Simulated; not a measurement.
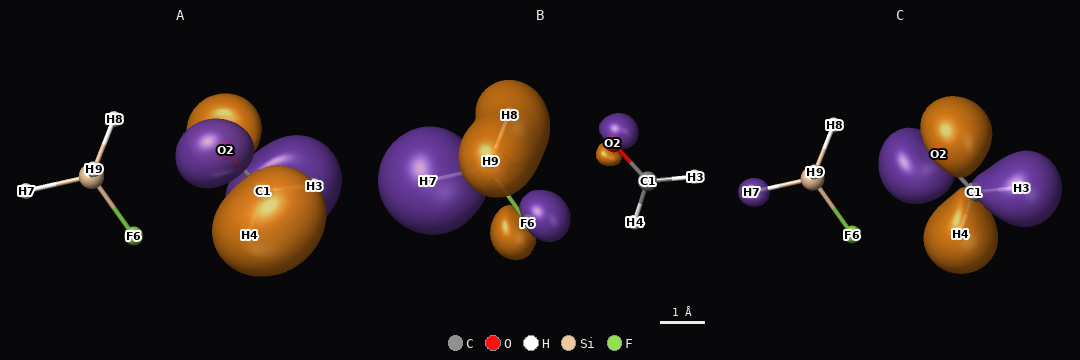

Figure. CH$_{2}$O···FH$_{3}$Si (SMILES C=O.[SiH3]F). Three frontier orbitals at ±0.1 Å⁻³ᐟ² (orange and purple are the two phases), in no order.

Geometry: PBE0-D4/def2-TZVP.

These are results of RKS PBE0-D4/def2-TZVPPD, not measurements.

```xyz
9

C    -0.1044   -0.2561   -2.0345
O     0.2160    0.6843   -1.3644
H    -0.0967   -0.2059   -3.1407
H    -0.4207   -1.2122   -1.5797
Si    0.0968    0.2431    1.6229
F    -0.3842   -1.1150    0.9105
H     0.0264   -0.0140    3.0846
H    -0.8267    1.3410    1.2655
H     1.4936    0.5346    1.2359
```

### Which picture is the HOMO−1, the HOMO and the LUMO?

B is the HOMO−1 (−9.38 eV). By Hirshfeld shares it lies mainly on Si5 (about 35 %), H7 (about 35 %), F6 (about 10 %), H8 (about 10 %) and H9 (about 10 %). C is the HOMO (−7.98 eV). Its weight (Hirshfeld) is mainly on O2 (about 60 %), C1 (about 15 %), H3 (about 10 %) and H4 (about 10 %). A is the LUMO (−1.46 eV). Its weight (Hirshfeld) is mainly on C1 (about 50 %), O2 (about 30 %), H3 (about 10 %) and H4 (about 10 %); π-antibonding (π*) across C1–O2.

### What is the HOMO–LUMO gap?

6.52 eV between the orbital energies.

The run behind this (9 atoms in its input) took 2.4 s (wall time) on 4 threads of Arm Neoverse V2. Launch command: `dft run in.yaml --threads 4 --pin off --events-out ev --progress --plain --max-ram 9574MiB`. The host was shared with other jobs. The program was a development build.
